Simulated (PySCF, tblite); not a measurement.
# C₆H₇O₂S−: tautomers, part 3 of 4

tblite 0.8.0 and PySCF 2.14.0. Atoms count from 0. Earlier steps stand in the parts before.

## 17. Single point (C6H7O2S−, O=C([O-])[C@@H]1CC=C(S)C1): PBE0-D3(BJ)/ma-def2-SVP

Geometry: PBE0-D3(BJ)/ma-def2-SVP.

What the job is given:

```
{"job": {"kind": "sp", "xc": "PBE0", "basis": "ma-def2-SVP", "d3": "d3bj", "grid": 2}, "charge": -1, "multiplicity": 1}
O     -1.723991    -2.066688     0.372568
C     -1.865664    -0.908793    -0.071895
O     -2.701787    -0.480509    -0.892413
C     -0.892112     0.175945     0.529478
C     -0.548460     1.284316    -0.484058
C      0.837672     0.932763    -0.936471
C      1.381985     0.001092    -0.139193
S      3.047857    -0.575595    -0.262010
C      0.454002    -0.427187     0.960342
H     -1.438435     0.585643     1.395456
H     -1.295700     1.274123    -1.295529
H     -0.563965     2.297550    -0.034958
H      1.338083     1.378756    -1.800934
H      2.790616    -1.868577     0.037488
H      0.823815    -0.050855     1.933459
H      0.343674    -1.522954     1.041356
```

Output:

```text
coarse grid: 14656 points
cycle   1  E = -780.2715743285  dE =  1.349e+00  |g| = 1.030e+00  |ddm| = 6.777e+00
cycle   2  E = -778.3014579039  dE =  1.970e+00  |g| = 2.496e+00  |ddm| = 7.798e+02
cycle   3  E = -780.4454360188  dE = -2.144e+00  |g| = 4.263e-01  |ddm| = 7.793e+02
cycle   4  E = -780.4932735497  dE = -4.784e-02  |g| = 1.799e-01  |ddm| = 1.416e+00
cycle   5  E = -780.4988080823  dE = -5.535e-03  |g| = 1.229e-01  |ddm| = 8.954e-01
cycle   6  E = -780.5017346447  dE = -2.927e-03  |g| = 3.104e-02  |ddm| = 3.706e-01
cycle   7  E = -780.5019352582  dE = -2.006e-04  |g| = 8.442e-03  |ddm| = 1.280e-01
cycle   8  E = -780.5019526653  dE = -1.741e-05  |g| = 2.898e-03  |ddm| = 4.327e-02
cycle   9  E = -780.5019545451  dE = -1.880e-06  |g| = 1.111e-03  |ddm| = 1.010e-02
final grid: 139016 points
cycle  10  E = -780.6059389014  dE = -1.714e-05  |g| = 1.228e-02  |ddm| = 1.407e-01
cycle  11  E = -780.6058812558  dE =  5.765e-05  |g| = 2.052e-02  |ddm| = 8.861e-02
cycle  12  E = -780.6059716923  dE = -9.044e-05  |g| = 1.053e-03  |ddm| = 5.953e-02
cycle  13  E = -780.6059719314  dE = -2.391e-07  |g| = 2.818e-04  |ddm| = 3.689e-03
cycle  14  E = -780.6059719501  dE = -1.869e-08  |g| = 1.110e-04  |ddm| = 1.260e-03
cycle  15  E = -780.6059719525  dE = -2.365e-09  |g| = 4.896e-05  |ddm| = 3.643e-04
converged SCF energy = -780.6059719525
```

Run time: 40 s. Hardware: 1 thread of Intel Xeon at 2.50GHz, shared host; peak memory 0.68 GiB.

## 18. Single point (C6H7O2S−, O=C([O-])[C@@H]1CC=C(S)C1): PBE0-D3(BJ)/ma-def2-SVP in dimethylsulfoxide

Geometry: PBE0-D3(BJ)/ma-def2-SVP.

Settings changed since step 17:

```diff
@@ -1,2 +1,2 @@
-{"job": {"kind": "sp", "xc": "PBE0", "basis": "ma-def2-SVP", "d3": "d3bj", "grid": 2}, "charge": -1, "multiplicity": 1}
+{"job": {"kind": "sp", "xc": "PBE0", "basis": "ma-def2-SVP", "d3": "d3bj", "grid": 2, "solvent": "dimethylsulfoxide"}, "charge": -1, "multiplicity": 1}
 O     -1.723991    -2.066688     0.372568
```

Output:

```text
final grid: 139016 points
cycle   1  E = -780.7037417024  dE = -4.851e-03  |g| = 5.030e-02  |ddm| = 2.081e+00
cycle   2  E = -780.7034936936  dE =  2.480e-04  |g| = 6.766e-02  |ddm| = 2.576e-01
cycle   3  E = -780.7043849112  dE = -8.912e-04  |g| = 8.056e-03  |ddm| = 1.279e-01
cycle   4  E = -780.7043983985  dE = -1.349e-05  |g| = 2.937e-03  |ddm| = 2.449e-02
cycle   5  E = -780.7044005324  dE = -2.134e-06  |g| = 8.961e-04  |ddm| = 1.089e-02
cycle   6  E = -780.7044007291  dE = -1.967e-07  |g| = 3.997e-04  |ddm| = 3.866e-03
cycle   7  E = -780.7044007611  dE = -3.203e-08  |g| = 1.316e-04  |ddm| = 7.799e-04
cycle   8  E = -780.7044007643  dE = -3.226e-09  |g| = 3.868e-05  |ddm| = 2.848e-04
converged SCF energy = -780.7044007643
```

It took 38 s on 1 thread of Intel Xeon at 2.50GHz, shared host; peak memory 0.8 GiB.

## 19. Single point (C6H7O2S−, O=C([O-])[C@@H]1CC=C(S)C1): PBE0-D3(BJ)/ma-def2-SVP in diethylether

Geometry: PBE0-D3(BJ)/ma-def2-SVP.

Settings changed since step 18:

```diff
@@ -1,2 +1,2 @@
-{"job": {"kind": "sp", "xc": "PBE0", "basis": "ma-def2-SVP", "d3": "d3bj", "grid": 2, "solvent": "dimethylsulfoxide"}, "charge": -1, "multiplicity": 1}
+{"job": {"kind": "sp", "xc": "PBE0", "basis": "ma-def2-SVP", "d3": "d3bj", "grid": 2, "solvent": "diethylether"}, "charge": -1, "multiplicity": 1}
 O     -1.723991    -2.066688     0.372568
```

Output:

```text
final grid: 139016 points
cycle   1  E = -780.6797661748  dE = -2.460e-03  |g| = 3.931e-02  |ddm| = 1.664e+00
cycle   2  E = -780.6795814545  dE =  1.847e-04  |g| = 5.336e-02  |ddm| = 2.111e-01
cycle   3  E = -780.6801451764  dE = -5.637e-04  |g| = 6.389e-03  |ddm| = 1.194e-01
cycle   4  E = -780.6801536781  dE = -8.502e-06  |g| = 2.020e-03  |ddm| = 1.769e-02
cycle   5  E = -780.6801545938  dE = -9.158e-07  |g| = 5.833e-04  |ddm| = 6.460e-03
cycle   6  E = -780.6801546748  dE = -8.100e-08  |g| = 2.641e-04  |ddm| = 2.472e-03
cycle   7  E = -780.6801546893  dE = -1.448e-08  |g| = 9.461e-05  |ddm| = 5.841e-04
cycle   8  E = -780.6801546910  dE = -1.682e-09  |g| = 2.984e-05  |ddm| = 2.194e-04
converged SCF energy = -780.6801546910
```

It took 37 s on 1 thread of Intel Xeon at 2.50GHz, shared host; peak memory 0.8 GiB.

## 20. Geometry optimisation with GFN2-xTB

This step treats C₆H₇O₂S−, `[O-]/C(O)=C1\C=C(S)CC1`.

What the job is given:

```
{"job": {"kind": "relax", "xc": "GFN2-xTB", "basis": "xTB"}, "charge": -1, "multiplicity": 1}
O     -2.885500     1.092300     0.679400
C     -2.168100     0.423300    -0.086500
O     -2.725800    -0.228600    -1.143500
C     -0.832400     0.215000     0.013100
C      0.055300     0.720500     1.060900
C      1.303400     0.316800     0.843600
S      2.650100     0.738200     1.835800
C      1.443300    -0.545800    -0.351200
C      0.011400    -0.641700    -0.904800
H     -3.663600     0.085000    -0.978000
H     -0.310800     1.355900     1.838200
H      3.591400     0.055900     1.180800
H      1.791500    -1.550000    -0.078200
H      2.115100    -0.121200    -1.109600
H     -0.348600    -1.658600    -0.918100
H     -0.042100    -0.239000    -1.904700
```

Output:

```text
step      E/eV     max force
  0    -761.62719    2.744
  1    -761.83242    0.961
  2    -761.86273    0.638
  3    -761.88947    0.388
  4    -761.90601    0.583
  5    -761.91439    0.280
  6    -761.91887    0.139
  7    -761.92169    0.128
  8    -761.92365    0.164
  9    -761.92485    0.071
 10    -761.92542    0.062
 11    -761.92583    0.050
 12    -761.92613    0.039
 13    -761.92632    0.033
 14    -761.92646    0.030
 15    -761.92661    0.036
 16    -761.92685    0.053
 17    -761.92721    0.061
 18    -761.92761    0.049
 19    -761.92792    0.046
 20    -761.92813    0.036
 21    -761.92828    0.034
 22    -761.92841    0.026
 23    -761.92851    0.022
 24    -761.92857    0.025
 25    -761.92863    0.025
 26    -761.92870    0.019
 27    -761.92874    0.015
 28    -761.92877    0.015
 29    -761.92879    0.013
 30    -761.92883    0.017
 31    -761.92887    0.016
 32    -761.92892    0.015
 33    -761.92895    0.018
 34    -761.92898    0.016
 35    -761.92902    0.017
 36    -761.92906    0.023
 37    -761.92913    0.020
 38    -761.92920    0.025
 39    -761.92930    0.029
 40    -761.92946    0.043
 41    -761.92977    0.065
 42    -761.93025    0.138
 43    -761.93132    0.134
 44    -761.93350    0.377
 45    -761.93478    0.277
 46    -761.94289    0.262
 47    -761.94747    0.184
 48    -761.95438    0.441
 49    -761.96201    0.378
 50    -761.97536    0.145
 51    -761.95382    1.063
 52    -761.98247    0.132
 53    -761.98582    0.117
 54    -761.99010    0.456
 55    -761.99388    0.141
 56    -761.99579    0.135
 57    -762.00054    0.105
 58    -762.00221    0.111
 59    -762.00583    0.133
 60    -762.00874    0.146
 61    -762.01217    0.128
 62    -762.01535    0.124
 63    -762.01847    0.168
 64    -762.01828    0.346
 65    -762.02256    0.171
 66    -762.02408    0.082
 67    -762.02526    0.053
 68    -762.02602    0.056
 69    -762.02640    0.058
 70    -762.02690    0.059
 71    -762.02746    0.057
 72    -762.02820    0.056
 73    -762.02890    0.057
 74    -762.02940    0.040
 75    -762.02963    0.034
 76    -762.02976    0.026
 77    -762.02992    0.038
 78    -762.03015    0.051
 79    -762.03046    0.051
 80    -762.03078    0.040
 81    -762.03104    0.038
 82    -762.03125    0.043
 83    -762.03147    0.049
 84    -762.03172    0.042
 85    -762.03187    0.024
 86    -762.03194    0.022
 87    -762.03200    0.019
 88    -762.03208    0.022
 89    -762.03218    0.026
 90    -762.03229    0.035
 91    -762.03237    0.034
 92    -762.03245    0.027
 93    -762.03255    0.020
 94    -762.03267    0.020
 95    -762.03277    0.026
 96    -762.03284    0.027
 97    -762.03289    0.021
 98    -762.03293    0.011
 99    -762.03297    0.010
100    -762.03299    0.009
```

Step by step: (not every step is listed)

```
step  energy from step 0 (eV)  largest force (eV/Å)
   0                   0.0000                2.7444
   1                  -0.2052                0.9608
   2                  -0.2355                0.6379
   3                  -0.2623                0.3876
   4                  -0.2788                0.5832
   5                  -0.2872                0.2797
   6                  -0.2917                0.1386
   7                  -0.2945                0.1277
   8                  -0.2965                0.1642
  16                  -0.2997                0.0530
  24                  -0.3014                0.0250
  32                  -0.3017                0.0151
  40                  -0.3023                0.0426
  48                  -0.3272                0.4405
  56                  -0.3686                0.1352
  64                  -0.3911                0.3463
  72                  -0.4010                0.0556
  80                  -0.4036                0.0399
  88                  -0.4049                0.0223
  95                  -0.4056                0.0258
  96                  -0.4056                0.0271
  97                  -0.4057                0.0215
  98                  -0.4057                0.0108
  99                  -0.4058                0.0102
 100                  -0.4058                0.0090
```

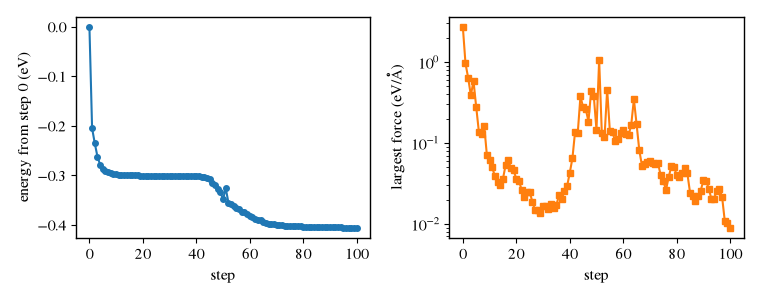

Energy and force, step by step.

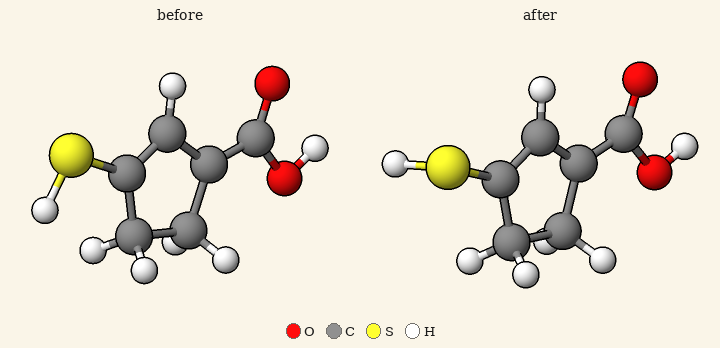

The geometry before (left) and after (right).

Close pairs (by a distance rule), those that changed most:

```
  bond  before (Å)  after (Å)  change (Å)
 C3–C4       1.463      1.405      -0.059
 C1–O2       1.361      1.413      +0.052
 O2–H9       1.003      0.966      -0.037
 C5–S6       1.725      1.757      +0.032
 C1–C3       1.356      1.384      +0.029
 C5–C7       1.480      1.507      +0.027
 C4–C5       1.330      1.356      +0.027
S6–H11       1.334      1.353      +0.018
```

The next job starts from the end point, and lists it.

## 21. Vibrational analysis with GFN2-xTB

What the job is given:

```
{"job": {"kind": "ir", "xc": "GFN2-xTB", "basis": "xTB"}, "charge": -1, "multiplicity": 1}
O     -2.858441     1.080233     0.781664
C     -2.145381     0.411926     0.019071
O     -2.798555    -0.266346    -1.034307
C     -0.773834     0.225085     0.033520
C      0.138569     0.761378     0.957220
C      1.404701     0.351872     0.695498
S      2.860344     0.872796     1.530473
C      1.468071    -0.491904    -0.551880
C     -0.010949    -0.625901    -0.965890
H     -3.732514    -0.040369    -0.935348
H     -0.149002     1.396609     1.777996
H      3.104734    -0.233767     2.269143
H      1.930099    -1.468699    -0.355996
H      2.069724    -0.005370    -1.330143
H     -0.343354    -1.668759    -0.923063
H     -0.179409    -0.280897    -1.990780
```

Output:

```text
mode    cm-1     km/mol
  1      82.0      0.99
  2      94.1      1.11
  3     127.7      2.30
  4     151.5      6.84
  5     182.1     21.94
  6     226.3      3.58
  7     260.6      7.10
  8     352.5     19.27
  9     425.6     19.87
 10     458.5      0.67
 11     469.2     83.39
 12     512.5      3.31
 13     616.6      7.38
 14     646.3    102.28
 15     800.6      8.34
 16     820.2     48.26
 17     841.6    150.71
 18     855.2     43.56
 19     876.2      3.22
 20     994.1    229.86
 21    1014.8      2.86
 22    1029.6     77.23
 23    1056.3    216.11
 24    1128.4      1.74
 25    1149.4     39.48
 26    1190.3     12.27
 27    1204.0      2.42
 28    1254.9     15.08
 29    1287.3     54.15
 30    1307.7     64.68
 31    1456.3    192.28
 32    1486.4     35.01
 33    1510.9     21.80
 34    1551.2    383.72
 35    1710.8   1272.88
 36    2172.2    497.36
 37    2850.0     48.14
 38    2893.8    131.21
 39    2896.2    108.72
 40    2934.5    104.37
 41    3111.1     49.28
 42    3516.5      7.19
ZPE 296.110  H(298)-E 323.572  G(298)-E 205.082 kJ/mol  S 397.42 J/(mol K)
```

Which atoms move in the most intense modes:

```csv
cm⁻¹,km/mol,atoms
842,150.7,"H11 38 %, C4 11 %, C7 10 %"
994,229.9,"C1 30 %, H10 21 %, O2 14 %"
1056,216.1,"C5 23 %, C7 16 %, C8 11 %"
1456,192.3,"C3 49 %, C4 14 %, C1 11 %"
1551,383.7,"C4 44 %, C5 40 %"
1711,1272.9,"C1 62 %, O0 17 %, C3 15 %"
2172,497.4,H11 96 %
2894,131.2,"H14 55 %, H15 30 %"
```

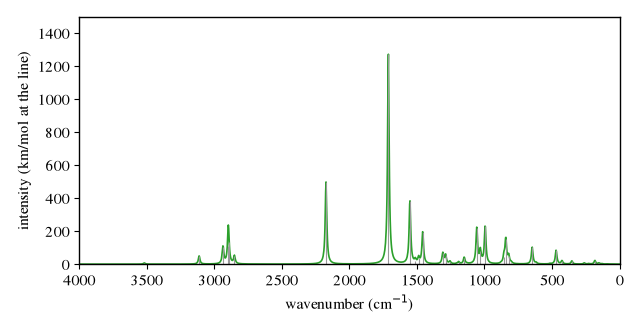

The infrared spectrum from these modes, unscaled. Lines are broadened to a width of 14 cm⁻¹ (Lorentzian).

## 22. Relaxing the molecule at PBE0-D3(BJ)/ma-def2-SVP

This step treats C6H7O2S−, `[O-]/C(O)=C1\C=C(S)CC1`.

Settings changed since step 21:

```diff
@@ -1,2 +1,2 @@
-{"job": {"kind": "ir", "xc": "GFN2-xTB", "basis": "xTB"}, "charge": -1, "multiplicity": 1}
+{"job": {"xc": "PBE0", "basis": "ma-def2-SVP", "d3": "d3bj", "grid": 1, "kind": "geom"}, "charge": -1, "multiplicity": 1}
 O     -2.858441     1.080233     0.781664
```

Output:

```text
step   0  E = -780.58773525  max force = 0.022088
step   1  E = -780.58968137  max force = 0.002650
step   2  E = -780.58978089  max force = 0.004190
step   3  E = -780.59009199  max force = 0.001427
step   4  E = -780.59012105  max force = 0.000811
step   5  E = -780.59012984  max force = 0.000261
optimisation converged
```

It took 4.2 min on 1 thread of Intel Xeon at 2.50GHz, shared host; peak memory 0.85 GiB.

The steps of the relaxation:

```csv
step,energy from step 0 (eV),largest force component (eV/Å)
0,0.0000,1.1358
1,-0.0530,0.1363
2,-0.0557,0.2155
3,-0.0641,0.0734
4,-0.0649,0.0417
5,-0.0652,0.0134
```

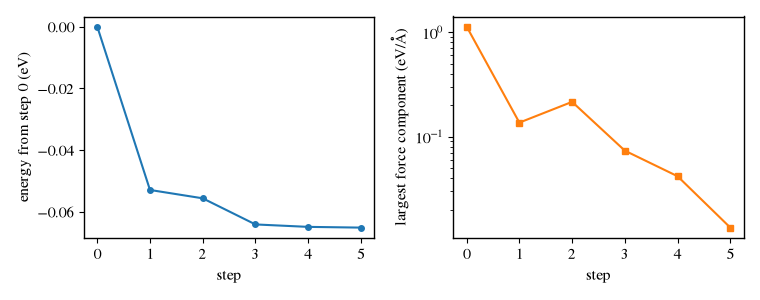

Energy and force, step by step.

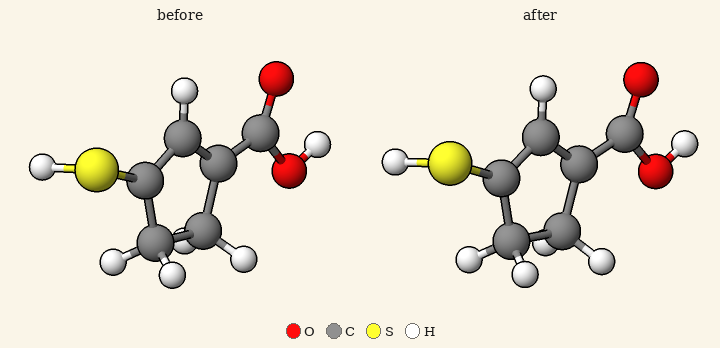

Before and after, at one scale.

Distances of close pairs at the start and the end, largest changes first:

```
  bond  before (Å)  after (Å)  change (Å)
 C1–O2       1.413      1.394      -0.019
S6–H11       1.353      1.371      +0.018
 C4–C5       1.356      1.373      +0.017
 C1–C3       1.384      1.400      +0.016
C4–H10       1.077      1.093      +0.016
 C7–C8       1.542      1.555      +0.014
C8–H14       1.095      1.106      +0.011
 C5–S6       1.757      1.746      -0.011
```

The end geometry stands in the next job.

```csv
at the end point,value
point group (found at 0.08 Å tolerance),C1
"rotational constants (GHz, main isotopes)","3.470, 0.704, 0.592"
```

## 23. Single point (C6H7O2S−, [O-]/C(O)=C1\C=C(S)CC1): PBE0-D3(BJ)/ma-def2-SVP

Geometry: PBE0-D3(BJ)/ma-def2-SVP.

What the job is given:

```
{"job": {"kind": "sp", "xc": "PBE0", "basis": "ma-def2-SVP", "d3": "d3bj", "grid": 2}, "charge": -1, "multiplicity": 1}
O     -2.852794     1.200042     0.680324
C     -2.148004     0.508545    -0.073798
O     -2.791498    -0.096594    -1.151763
C     -0.776690     0.230254    -0.016268
C      0.111467     0.709287     0.971514
C      1.405138     0.302378     0.756478
S      2.800082     0.761632     1.701414
C      1.482470    -0.544315    -0.495728
C      0.010330    -0.630357    -0.990030
H     -3.704677     0.196249    -1.040518
H     -0.207309     1.342140     1.803852
H      3.050946    -0.379450     2.419089
H      1.909424    -1.546024    -0.289973
H      2.151300    -0.087974    -1.251808
H     -0.348157    -1.676907    -0.994592
H     -0.091784    -0.280260    -2.033132
```

Output:

```text
coarse grid: 14656 points
cycle   1  E = -780.2875292512  dE =  1.404e+00  |g| = 9.346e-01  |ddm| = 8.397e+00
cycle   2  E = -779.7726100920  dE =  5.149e-01  |g| = 1.763e+00  |ddm| = 6.882e+01
cycle   3  E = -780.4577510021  dE = -6.851e-01  |g| = 3.537e-01  |ddm| = 6.609e+01
cycle   4  E = -780.4838433913  dE = -2.609e-02  |g| = 1.205e-01  |ddm| = 1.340e+00
cycle   5  E = -780.4866830441  dE = -2.840e-03  |g| = 3.608e-02  |ddm| = 5.426e-01
cycle   6  E = -780.4869715281  dE = -2.885e-04  |g| = 1.512e-02  |ddm| = 2.403e-01
cycle   7  E = -780.4870283642  dE = -5.684e-05  |g| = 4.435e-03  |ddm| = 6.967e-02
cycle   8  E = -780.4870329933  dE = -4.629e-06  |g| = 1.374e-03  |ddm| = 2.742e-02
final grid: 139016 points
cycle   9  E = -780.5901202573  dE = -1.597e-05  |g| = 1.281e-02  |ddm| = 2.222e-01
cycle  10  E = -780.5900314215  dE =  8.884e-05  |g| = 2.330e-02  |ddm| = 1.042e-01
cycle  11  E = -780.5901563579  dE = -1.249e-04  |g| = 2.640e-03  |ddm| = 7.242e-02
cycle  12  E = -780.5901579908  dE = -1.633e-06  |g| = 4.253e-04  |ddm| = 8.479e-03
cycle  13  E = -780.5901580245  dE = -3.365e-08  |g| = 1.625e-04  |ddm| = 2.197e-03
cycle  14  E = -780.5901580307  dE = -6.220e-09  |g| = 2.796e-05  |ddm| = 9.256e-04
converged SCF energy = -780.5901580307
```

Wall time 36 s (1 thread of Intel Xeon at 2.50GHz, shared host); peak memory 0.67 GiB.

## 24. Single point (C₆H₇O₂S−, [O-]/C(O)=C1\C=C(S)CC1): PBE0-D3(BJ)/ma-def2-SVP in dimethylsulfoxide

Geometry: PBE0-D3(BJ)/ma-def2-SVP.

Settings changed since step 23:

```diff
@@ -1,2 +1,2 @@
-{"job": {"kind": "sp", "xc": "PBE0", "basis": "ma-def2-SVP", "d3": "d3bj", "grid": 2}, "charge": -1, "multiplicity": 1}
+{"job": {"kind": "sp", "xc": "PBE0", "basis": "ma-def2-SVP", "d3": "d3bj", "grid": 2, "solvent": "dimethylsulfoxide"}, "charge": -1, "multiplicity": 1}
 O     -2.852794     1.200042     0.680324
```

Output:

```text
final grid: 139016 points
cycle   1  E = -780.6741489208  dE = -2.816e-03  |g| = 5.907e-02  |ddm| = 3.372e+00
cycle   2  E = -780.6733477325  dE =  8.012e-04  |g| = 8.562e-02  |ddm| = 3.693e-01
cycle   3  E = -780.6750282416  dE = -1.681e-03  |g| = 1.494e-02  |ddm| = 1.864e-01
cycle   4  E = -780.6750799162  dE = -5.167e-05  |g| = 2.957e-03  |ddm| = 6.308e-02
cycle   5  E = -780.6750826464  dE = -2.730e-06  |g| = 1.555e-03  |ddm| = 2.122e-02
cycle   6  E = -780.6750832775  dE = -6.311e-07  |g| = 5.646e-04  |ddm| = 1.049e-02
cycle   7  E = -780.6750833609  dE = -8.341e-08  |g| = 1.781e-04  |ddm| = 3.437e-03
cycle   8  E = -780.6750833678  dE = -6.872e-09  |g| = 7.289e-05  |ddm| = 7.958e-04
converged SCF energy = -780.6750833678
```

Run time: 38 s. Hardware: 1 thread of Intel Xeon at 2.50GHz, shared host; peak memory 0.81 GiB.

## 25. Single point (C₆H₇O₂S−, [O-]/C(O)=C1\C=C(S)CC1): PBE0-D3(BJ)/ma-def2-SVP in diethylether

Geometry: PBE0-D3(BJ)/ma-def2-SVP.

Settings changed since step 24:

```diff
@@ -1,2 +1,2 @@
-{"job": {"kind": "sp", "xc": "PBE0", "basis": "ma-def2-SVP", "d3": "d3bj", "grid": 2, "solvent": "dimethylsulfoxide"}, "charge": -1, "multiplicity": 1}
+{"job": {"kind": "sp", "xc": "PBE0", "basis": "ma-def2-SVP", "d3": "d3bj", "grid": 2, "solvent": "diethylether"}, "charge": -1, "multiplicity": 1}
 O     -2.852794     1.200042     0.680324
```

Output:

```text
final grid: 139016 points
cycle   1  E = -780.6537742434  dE = -1.273e-03  |g| = 4.602e-02  |ddm| = 2.744e+00
cycle   2  E = -780.6531515826  dE =  6.227e-04  |g| = 7.049e-02  |ddm| = 3.391e-01
cycle   3  E = -780.6543120832  dE = -1.161e-03  |g| = 1.153e-02  |ddm| = 1.766e-01
cycle   4  E = -780.6543440302  dE = -3.195e-05  |g| = 2.067e-03  |ddm| = 5.714e-02
cycle   5  E = -780.6543451746  dE = -1.144e-06  |g| = 9.780e-04  |ddm| = 1.237e-02
cycle   6  E = -780.6543454173  dE = -2.428e-07  |g| = 3.602e-04  |ddm| = 7.534e-03
cycle   7  E = -780.6543454502  dE = -3.288e-08  |g| = 1.276e-04  |ddm| = 2.959e-03
cycle   8  E = -780.6543454537  dE = -3.452e-09  |g| = 4.528e-05  |ddm| = 6.275e-04
converged SCF energy = -780.6543454537
```

Run time: 36 s. Hardware: 1 thread of Intel Xeon at 2.50GHz, shared host; peak memory 0.81 GiB.

(Part 3 of 4 ends here.)
